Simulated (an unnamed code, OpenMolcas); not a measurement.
**C3H2F4 (2,3,3,3-tetrafluoropropene): methods side by side**

The species is C3H2F4 (9 atoms), meant as a singlet with charge 0. As SMILES, `C=C(F)C(F)(F)F`. The coordinates come from a PBE0-D4/def2-TZVP relaxation.

Each level gives the vertical energy of the triplet above the singlet (eV). The values are calculated.

| level | kind | program | value (eV) | CPU time (all runs) |
| --- | --- | --- | --- | --- |
| BLYP/def2-SVP | GGA | unnamed code | 4.59 | 21 s |
| PBE/def2-SVP | GGA | unnamed code | 4.53 | 23 s |
| revPBE/def2-SVP | GGA | unnamed code | 4.50 | 22 s |
| M06-L/def2-SVP | meta-GGA | OpenMolcas | 4.55 | – |
| r2SCAN/def2-SVP | meta-GGA | unnamed code | 4.26 | 46 s |
| BHLYP/def2-SVP | global hybrid | OpenMolcas | 4.33 | – |
| CAM-B3LYP/def2-SVP | range-separated hybrid | unnamed code | 4.46 | 32 s |
| CCSD/def2-SVP | coupled cluster or CI | unnamed code | 4.61 | 4.7 min |

The values span 4.26 to 4.61 eV. CPU times are rough (shared hosts, several kinds of processor).

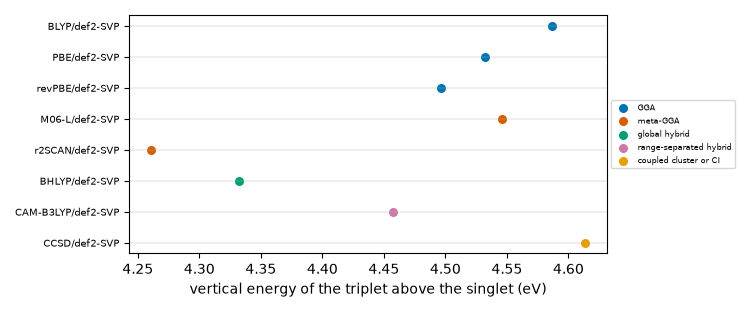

The values of the table, level by level.

Hardware for the timed runs behind this: one thread of AMD EPYC 7R43 (Zen 3) or Arm Neoverse V2. The machines were shared with other jobs. The unnamed code was a development build.
